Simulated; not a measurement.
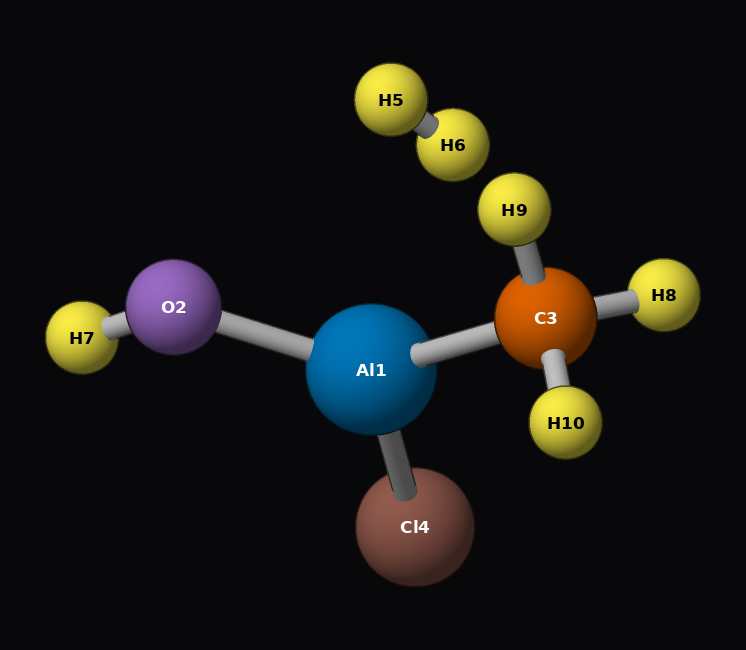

The questions are on Mulliken charges. The computed structure is the end point of a PBE0-D4/def2-TZVP optimisation. Properties computed with RKS PBE0-D4/def2-TZVP.

> Which atom carries the highest charge (most positive or least negative)?

Al1 (0.59 e).

> And the lowest?

C3 (−0.62 e).

List the Mulliken charges.

```json
{"atom": "Al1", "value (e)": "0.59"}
{"atom": "O2", "value (e)": "−0.54"}
{"atom": "C3", "value (e)": "−0.62"}
{"atom": "Cl4", "value (e)": "−0.29"}
{"atom": "H5", "value (e)": "0.04"}
{"atom": "H6", "value (e)": "0.04"}
{"atom": "H7", "value (e)": "0.32"}
{"atom": "H8", "value (e)": "0.15"}
{"atom": "H9", "value (e)": "0.15"}
{"atom": "H10", "value (e)": "0.15"}
```

Mulliken values depend strongly on the basis set and can even reverse the polarity of a bond.

Run time: the PBE0-D4/def2-TZVP run behind this (10 atoms in its input) needed 48 s of wall time on 4 threads of Arm Neoverse V1. The host was shared, and the program was a development build.
